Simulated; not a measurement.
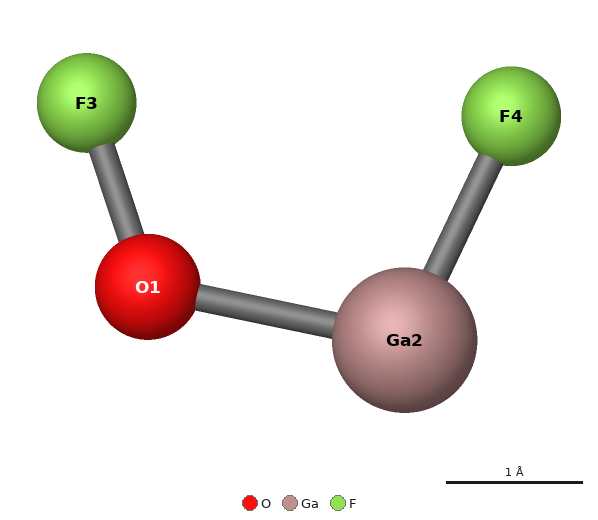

State: charge −1, singlet. The computed structure is the end point of a PBE0-D4/def2-TZVPD optimisation. No frequency run is at hand to confirm it as a minimum.

Question: How are the neighbours of atom 1 arranged?

Answer: O1 has 2 neighbours (Ga2 at 1.95, F3 at 1.46 Å); the arrangement is bent.

Question: How are the neighbours of atom 2 arranged?

Answer: Ga2 has 2 neighbours (O1 at 1.95, F4 at 1.85 Å); the arrangement is bent.

Question: What is the dihedral angle F3–O1–Ga2–F4?

Answer: 0° in size, that is syn (eclipsed).

Timing: the PBE0-D4/def2-TZVPD run behind this (4 atoms in its input) took 61 s of wall time on 2 threads of Arm Neoverse V2. The host was shared with other jobs. The program was a development build.
